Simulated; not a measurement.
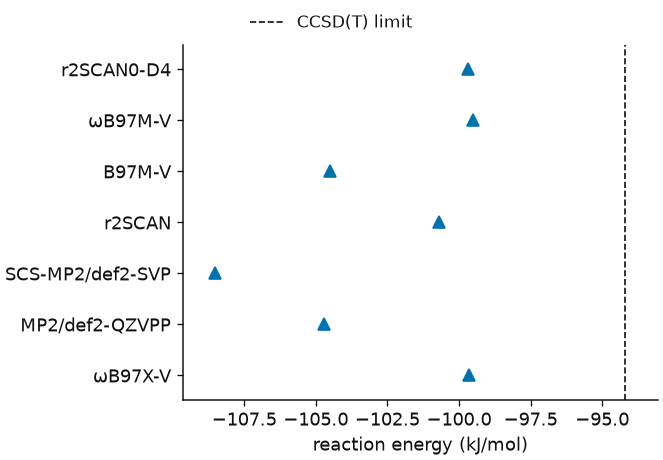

Electronic reaction energy of ZnAlH₂OF ([OH][AlH][Zn][F]) + H₂O (O) → AlH₃O₂ ([OH][AlH][OH]) + ZnHF ([F][ZnH]) (SMILES in brackets) at several levels (functionals in def2-TZVPP unless a basis is named), isolated molecules at PBE0-D4 triple-zeta geometries, minima by their frequencies, no zero-point or thermal terms. The line is frozen-core CCSD(T) at the basis limit (MP2 extrapolated from triple and quadruple zeta, plus CCSD(T) less MP2 in a smaller set). Choice of cores on heavy atoms: Zn/Cu 3s3p. No dispersion term is added to r2SCAN. The distance of SCS-MP2/def2-SVP and MP2/def2-QZVPP to the limit includes basis error. The limit lies 7.8 kJ/mol from CCSD(T)/def2-TZVPP, so the line itself is uncertain by a part of that.

**What range do the values span, the line included?**

From −108.5 kJ/mol (SCS-MP2/def2-SVP) to −94.2 kJ/mol (CCSD(T) limit).

**What do zero-point energy and temperature add?**

Zero-point change −5.8 kJ/mol; at 298.15 K and 1 bar the CCSD(T) limit plus thermal terms gives an enthalpy of reaction of −103.7 and a free energy of −98.6 kJ/mol (harmonic PBE0-D4 modes, ideal gas).

Caveats: no scalar relativity up to krypton; one conformer of each flexible molecule.
